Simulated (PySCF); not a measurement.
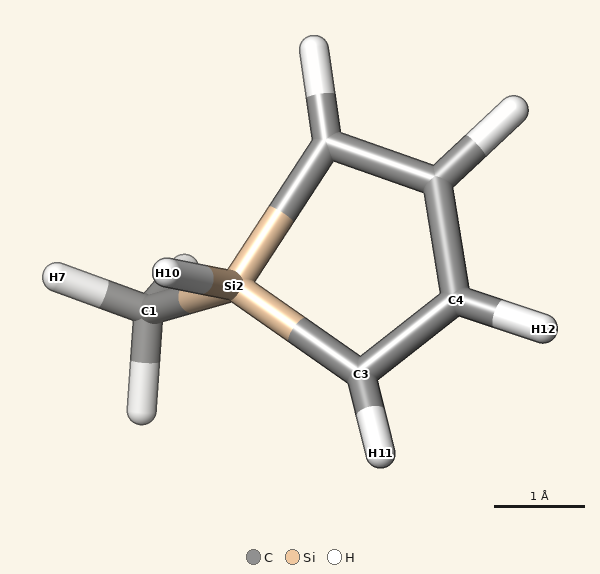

The structure as given in the input (stick view, seen at a tilt; atoms are numbered from 1 in the order of the input).

# NMR shielding calculation of C5H8Si

The run: NMR shielding calculation of C5H8Si, SMILES C[SiH]1C=CC=C1. Method and program: GIAO PBE0/pcSseg-1 NMR shielding, non-relativistic, gas phase (PySCF 2.14.0).

The geometry comes from this level: GFN2-xTB, MD frame at 250 fs, 600 K. It belongs to a series of runs on one base structure; here: MD frame at 250 fs, 600 K. Figures and captions count atoms from 1; the log counts them from 0 in places.

## Input file
```
{"job": {"kind": "nmr", "xc": "PBE0", "basis": "pcSseg-1", "pop": false}, "charge": 0, "multiplicity": 1}
C      2.126400    -0.576500     0.312500
Si     0.372300    -0.182100     1.035700
C     -0.961700     0.713900     0.170800
C     -1.981300    -0.165600     0.017700
C     -1.644800    -1.573100     0.336800
C     -0.526400    -1.895100     1.003300
H      2.788400    -0.627800     1.198600
H      2.470500     0.300400    -0.322300
H      2.265700    -1.503400    -0.330100
H      0.266400     0.414300     2.372300
H     -1.292500     1.682300    -0.033700
H     -2.944400     0.137700    -0.409300
H     -2.348100    -2.507900     0.111700
H     -0.440300    -2.872800     1.448000
```

The first line tells a small driver script what to run in PySCF; the rest is the geometry in Å.

Run on 1 CPU thread, shared host.

Command:
```bash
OMP_NUM_THREADS=1 python <driver script> task.json out
```

## What the program printed
```
coarse grid: 12016 points
cycle   1  E = -484.2874141581  dE =  5.722e-01  |g| = 4.463e-01  |ddm| = 3.374e+00
cycle   2  E = -484.2723985502  dE =  1.502e-02  |g| = 5.074e-01  |ddm| = 8.251e-01
cycle   3  E = -484.3392006344  dE = -6.680e-02  |g| = 7.529e-02  |ddm| = 4.797e-01
cycle   4  E = -484.3404046080  dE = -1.204e-03  |g| = 3.557e-02  |ddm| = 9.648e-02
cycle   5  E = -484.3407348188  dE = -3.302e-04  |g| = 5.912e-03  |ddm| = 3.529e-02
cycle   6  E = -484.3407436050  dE = -8.786e-06  |g| = 1.227e-03  |ddm| = 7.539e-03
final grid: 110944 points
cycle   7  E = -484.3767941423  dE = -1.890e-05  |g| = 6.479e-03  |ddm| = 2.250e-02
cycle   8  E = -484.3767905517  dE =  3.591e-06  |g| = 7.490e-03  |ddm| = 1.264e-02
cycle   9  E = -484.3768055146  dE = -1.496e-05  |g| = 7.126e-04  |ddm| = 6.747e-03
cycle  10  E = -484.3768056119  dE = -9.730e-08  |g| = 3.312e-04  |ddm| = 8.162e-04
cycle  11  E = -484.3768056400  dE = -2.811e-08  |g| = 5.185e-05  |ddm| = 3.113e-04
cycle  12  E = -484.3768056406  dE = -5.939e-10  |g| = 2.225e-05  |ddm| = 6.334e-05
```

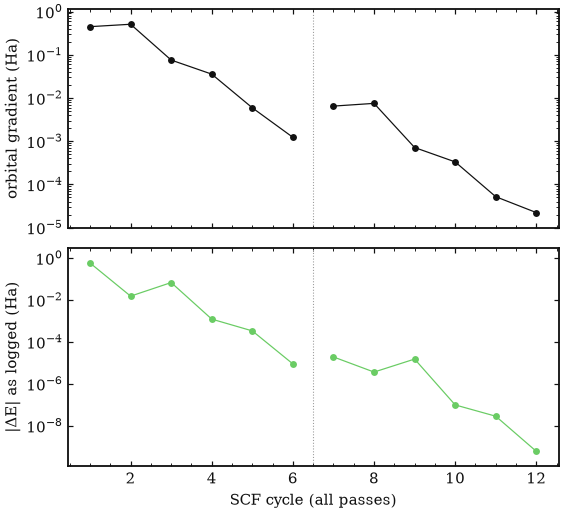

Convergence of the self-consistent field: orbital gradient and size of the energy change against the SCF cycle. The dotted line marks the change from a coarse to the final integration grid. The first 6 cycles use a coarse grid, the final grid takes over at cycle 7, and the field converges after 12 cycles in all.

```
converged SCF energy = -484.3768056406

GIAO shielding tensors (ppm)
atom      isotropic    diamagn.    paramagn.     s11        s22        s33       span
  0 C      188.397     252.309     -63.912    183.016    188.264    193.912     10.897
  1 Si     371.132     879.842    -508.710    275.422    403.981    433.994    158.572
  2 C       49.517     257.120    -207.603    -78.763     48.487    178.828    257.591
  3 C       20.745     257.662    -236.917   -107.067     37.904    131.397    238.464
  4 C       25.549     255.236    -229.687    -98.773     43.792    131.629    230.402
  5 C       34.002     263.533    -229.532   -106.197     42.116    166.087    272.284
  6 H       30.580      27.484       3.097     26.213     27.960     37.569     11.356
  7 H       30.066      29.165       0.902     25.024     27.618     37.557     12.533
  8 H       29.541      28.952       0.589     24.833     27.731     36.059     11.226
  9 H       26.846      28.063      -1.218     23.119     24.820     32.598      9.479
 10 H       25.398      32.729      -7.330     22.523     25.403     28.270      5.747
 11 H       23.730      30.910      -7.180     20.838     22.794     27.557      6.718
 12 H       22.924      26.723      -3.799     20.329     20.657     27.787      7.459
 13 H       24.102      31.538      -7.436     20.521     24.849     26.937      6.416
```

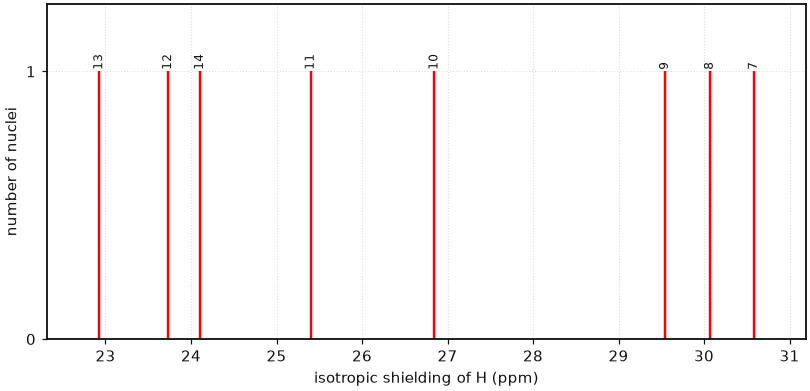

Isotropic shieldings of the hydrogen nuclei in this fixed geometry, labelled by atom number; shielding grows to the right, so chemical shift grows to the left. The least shielded is H13 (22.9 ppm), the most shielded H7 (30.6 ppm).

## Key numbers

| quantity | value |
| --- | --- |
| outcome | converged |
| total energy | −484.376806 hartree |
| HOMO | −6.71 eV |
| LUMO | −1.29 eV |
| dipole moment | 0.47 D |
| isotropic shielding, C | 20.7 to 188.4 ppm |
| isotropic shielding, Si | 371.1 ppm |
| isotropic shielding, H | 22.9 to 30.6 ppm |
| wall time | 39 s |
| peak memory | 0.71 GiB |

Hardware used: one thread of Intel Xeon at 2.5 GHz. The machine was shared with other jobs.
